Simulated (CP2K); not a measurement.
# Cyanoketene: bond lengths and angles

Cyanoketene (C₃HNO), its geometry optimised with PBE in CP2K. Hydrogen atoms carry no label.

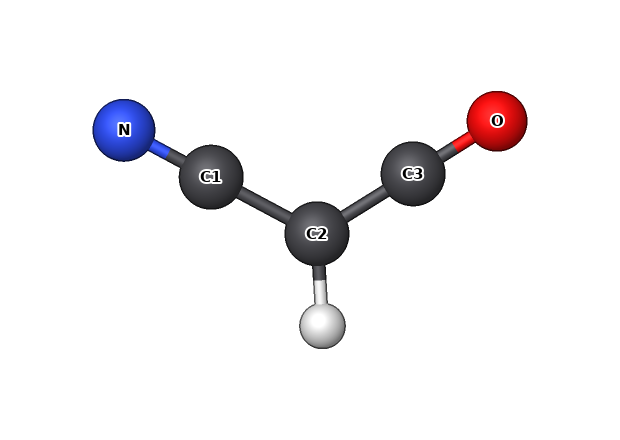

All atoms other than hydrogen lie in one plane, to within 0.01 Å. Among the bonds without hydrogen the shortest is a C–O bond with 1.166 Å, the longest a C–C bond with 1.414 Å.

| bond | length (Å) |
| --- | --- |
| N–C1 | 1.168 |
| C1–C2 | 1.414 |
| C2–C3 | 1.333 |
| C3–O | 1.166 |

| angle | degrees |
| --- | --- |
| N–C1–C2 | 179.9 |
| C1–C2–C3 | 119.8 |
| C2–C3–O | 179.8 |

Measured cost: 3.1 min on 2 threads of Arm Neoverse V1, shared host (CP2K, relaxation, PBE, C3HNO, 6 atoms, basis TZV2P-MOLOPT).
